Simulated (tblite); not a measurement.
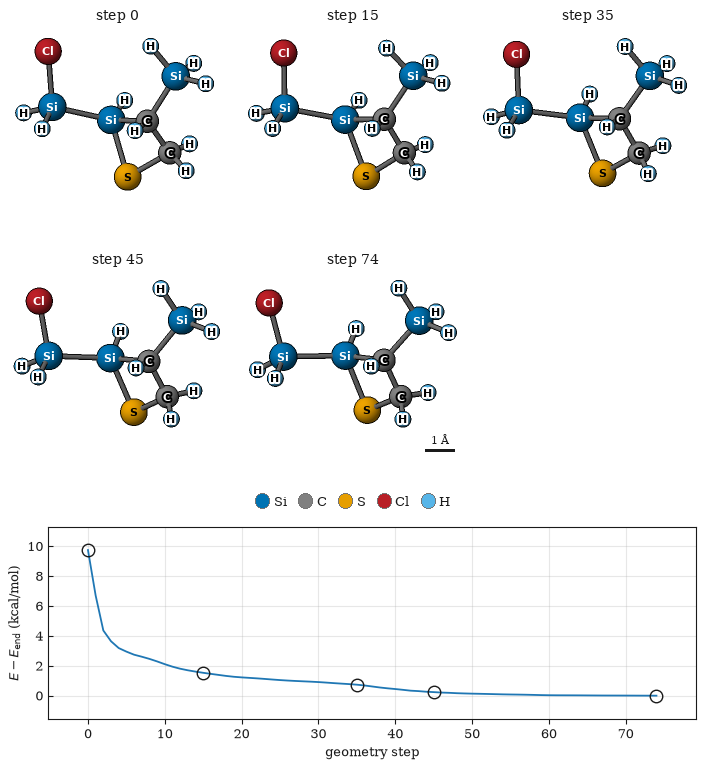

Frames of a relaxation of C2H9ClSSi3, marked on the history of the run. A ball-and-stick model, seen at a tilt.

Method: GFN2-xTB geometry optimisation, gas phase in tblite 0.8.0. 

What happens along the run?

Answer. The largest move after the best rigid fit is that of an H atom, 0.70 Å. Largest moves by element: H 0.70 Å, S 0.63 Å, Cl 0.58 Å, Si 0.32 Å, C 0.21 Å. Among the contacts that change: S–Si 2.112 → 2.165 Å, Si–Si 2.266 → 2.307 Å, C–C 1.571 → 1.531 Å, Cl–Si 2.055 → 2.022 Å. Bond angles that change, for instance: C–C–S 95.5° → 103.4°, C–Si–Si 113.1° → 119.3°, S–C–H 113.3° → 107.8°. Among other motions, torsion angles change about C–C by about 25°, C–S by about 25°, C–Si by about 25°. The energy falls by 9.74 kcal/mol in 74 geometry steps. Cost: 1.5 s on 1 thread of Arm Neoverse N1, on a shared host. From step 0 to 15: the S atom moves most (0.22 Å), energy −8.21 kcal/mol. From step 15 to 35: an H atom moves most (0.27 Å), energy −0.79 kcal/mol. From step 35 to 45: the Cl atom moves most (0.28 Å), energy −0.50 kcal/mol. From step 45 to 74: the Cl atom moves most (0.19 Å), energy −0.24 kcal/mol.
